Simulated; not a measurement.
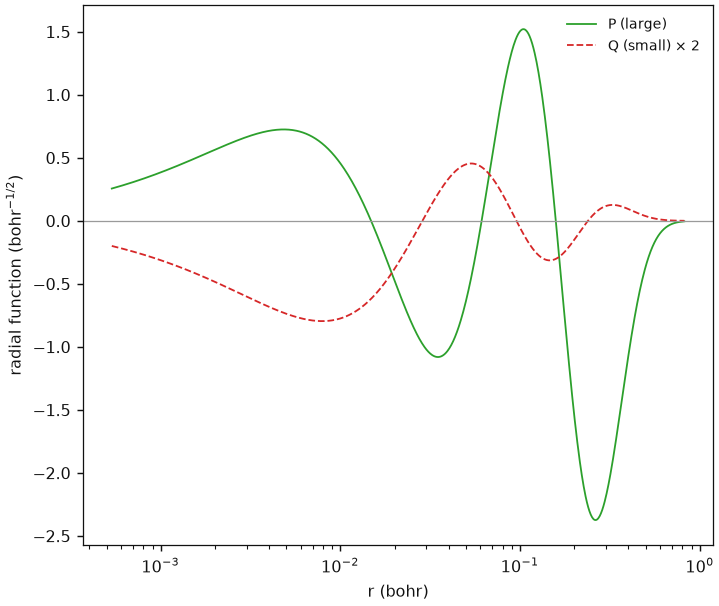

The Pu⁷²⁺ ion; electrons: [Ar] 3d2 4s2 (3d3/2: 2). The calculation used the in-house radial solver at this level: Dirac Kohn-Sham, BLYP, spin-unpolarised, spherical densities, finite nucleus.

The plot shows the large and small radial components of one occupied spinor.

Q: Which spinor (n, l, j) is it?

Answer: It is 4s1/2. The spinor has κ = −1: the large component has l = 0 and 3 radial nodes (r = 0.0148, 0.0610 and 0.158 bohr), the small one has l = 1. The small component carries 0.60 % of the norm; ⟨r⟩ = 0.261 bohr and the eigenvalue is −5668 eV. The nodes of P give n − l − 1 and its extent picks the shell; Q has as many nodes as P for κ < 0 and one more for κ > 0.

The run behind this took 0.08 s of wall time on one thread (processor not recorded).
